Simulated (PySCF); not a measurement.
**C5H14OSi (trimethylethoxysilane): density, localisation and related maps**

```yaml
atoms:
  - { symbol: C, position_ang: [3.0215, -0.0311, 0.8466] }
  - { symbol: C, position_ang: [1.8463, 0.3236, -0.0519] }
  - { symbol: O, position_ang: [0.6657, -0.1944, 0.4982] }
  - { symbol: Si, position_ang: [-0.8661, -0.0988, -0.0621] }
  - { symbol: C, position_ang: [-1.4531, 1.7145, -0.1993] }
  - { symbol: C, position_ang: [-1.8311, -1.0531, 1.2623] }
  - { symbol: C, position_ang: [-1.0372, -0.9065, -1.7854] }
  - { symbol: H, position_ang: [2.8683, 0.3865, 1.8380] }
  - { symbol: H, position_ang: [3.9433, 0.3654, 0.4296] }
  - { symbol: H, position_ang: [3.1046, -1.1108, 0.9360] }
  - { symbol: H, position_ang: [1.7588, 1.4126, -0.1486] }
  - { symbol: H, position_ang: [1.9982, -0.0947, -1.0543] }
  - { symbol: H, position_ang: [-1.3549, 2.2311, 0.7515] }
  - { symbol: H, position_ang: [-0.8701, 2.2668, -0.9322] }
  - { symbol: H, position_ang: [-2.4939, 1.7800, -0.4995] }
  - { symbol: H, position_ang: [-1.7218, -0.5949, 2.2393] }
  - { symbol: H, position_ang: [-2.8882, -1.0739, 1.0219] }
  - { symbol: H, position_ang: [-1.4884, -2.0791, 1.3413] }
  - { symbol: H, position_ang: [-2.0668, -0.9118, -2.1282] }
  - { symbol: H, position_ang: [-0.4507, -0.3775, -2.5326] }
  - { symbol: H, position_ang: [-0.6932, -1.9370, -1.7708] }
```

Geometry: GFN2-xTB.

Method: PBE0/def2-SVPD, SCF density, gas phase in PySCF.

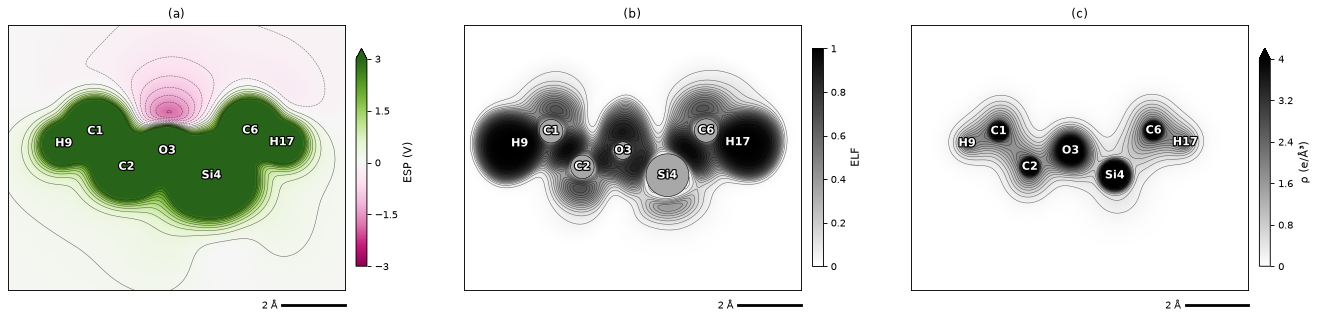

Figure 1. (a) molecular electrostatic potential; (b) electron localisation function; (c) total electron density on the plane of atoms C2, O3 and Si4. Grey discs cover the atomic cores in the ELF map.

### What does the map show?

- The section cuts through C, O, Si and H sites.
- C–O (1.40 Å): ρ at the midpoint is about 2.1 e/Å³, with its minimum of 1.7 e/Å³ about 0.5 Å from C; the ELF peaks at about 0.90 between the atoms; a polar covalent bond.
- C–C (1.52 Å): ρ is about 1.7 e/Å³ halfway; the ELF peaks at about 0.95 between the atoms; a shared electron pair.
- Si–O (1.63 Å): the density is about 1.1 e/Å³ at the midpoint; the ELF peaks at about 0.85 between the atoms, as expected for a shared but strongly polarised pair.
- C–Si (1.90 Å): ρ is about 0.94 e/Å³ halfway; the ELF peaks at about 0.95 between the atoms (a covalent bond).
- C–H (1.08 Å): the density is about 1.9 e/Å³ at the midpoint; the ELF climbs to about 1 towards the hydrogen, as it does in any bond to H; a covalent bond by its length.
- The ELF also peaks beside O3, away from the bonds: lone-pair regions.
- In this plane, outside the dense part of the molecule, the potential is most negative (−1.9 V) near O3.

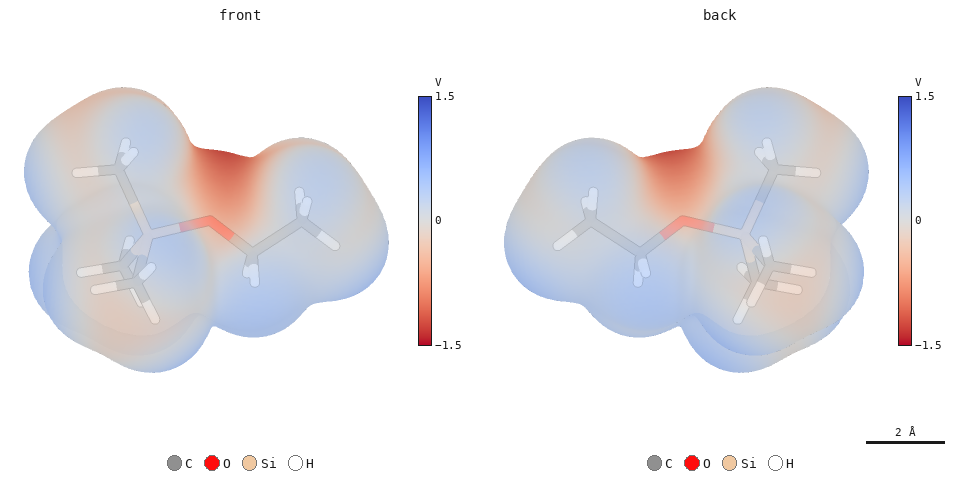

Figure 2. The electrostatic potential painted on the density surface at 0.001 e/bohr³, seen from the front and from behind; the colour scale runs from red (negative) to blue (positive).

### Describe the electrostatic potential map.

The most negative region (about −1.2 V) lies over O3, the most positive (about +0.5 V) over the C, H and Si atoms. O3 is a likely acceptor of a hydrogen bond.

Time and hardware: the TDDFT PBE0/def2-SVPD run behind this (21 atoms in its input) took 94 s of wall time on one thread of Arm Neoverse N1, with a peak memory of 1.1 GiB. The host was shared with other jobs.
